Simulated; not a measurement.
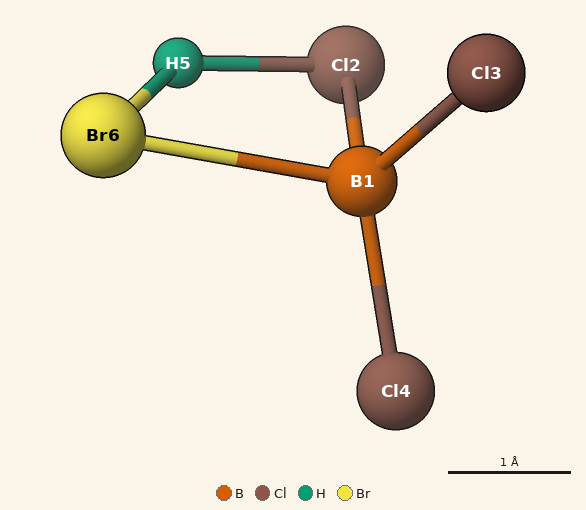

Orthographic view with a scale bar. The geometry was computed by a saddle-point search with PBE0-D4/def2-TZVP.

Give an XYZ file in the frame of the picture: x to the right, y up, z towards the viewer, origin at the mean of the atomic positions.

```xyz
6
BBrCl3H
B    0.41  -0.24   0.24
Cl   0.28   0.71  -1.50
Cl   1.43   0.64   1.37
Cl   0.69  -1.97   0.00
H   -1.10   0.73  -0.79
Br  -1.71   0.13   0.68
```

Time and hardware: the run behind this (6 atoms in its input) took 6.1 s of wall time on 8 threads of Arm Neoverse V1. The host was shared with other jobs. The program was a development build.
